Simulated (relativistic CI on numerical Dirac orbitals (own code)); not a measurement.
## Run report: Ni³⁺, relativistic CI calculation

- system: Ni³⁺.
- method: Dirac-Coulomb-Breit CI, KLI orbitals optimised for each configuration, model QED (radiative potential, 1s self-energy scaled to tabulated hydrogen-like ionisation energies), valence Slater integrals scaled by 0.7, multiplet model of photoemission in the sudden approximation in a parametric crystal field (relativistic CI on numerical Dirac orbitals, in-house)

The input:
```
atom Ni  Z=28  charge=3  electrons=25
nucleus A=58  rms_radius_fm=3.7757
hamiltonian dirac-coulomb  breit=on  qed=on  c_scale=1
orbitals kli  potential=per-configuration
slater_scale 0.7
correlation none
mixing on
configurations
  [Ar] 3d7
  [He] 2s2 2p5 3s2 3p6 3d7
end
photoemission 2p T=300 lorentz=0.5 gauss=0.6
crystal_field Oh 10Dq=13550
```

The program writes its results to a structured record and prints no log; tables and figures of this report are taken from that record.

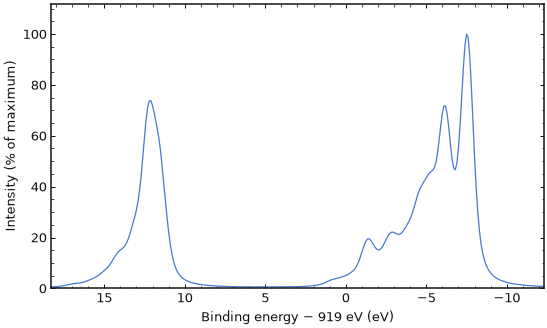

Fig. 1: 2p photoemission of Ni³⁺, [Ar] 3d⁷, in a field of Oh symmetry with 10Dq = 13,550 cm⁻¹. Multiplet model: relativistic Dirac–Coulomb–Breit theory, one configuration a step, Slater integrals scaled by 0.7, 300 K, Voigt broadening (Lorentzian 0.5 eV, Gaussian 0.6 eV full widths), computed with a radial Dirac CI code. The main maxima lie at 911.5 eV (100), 912.9 eV (72), 916.1 eV (22), 917.6 eV (20) and 931.2 eV (74), heights in % of the largest; the centroid is at 919.4 eV. The ground state has S = 1.50.

Key numbers:

| quantity | value |
| --- | --- |
| outcome | converged |
| hardware | 1 CPU thread, shared host |
| CPU time | 0.88 s |

Remarks:

Limits: free-ion energies without screening by ligands, so binding energies differ from solids by tens of eV.
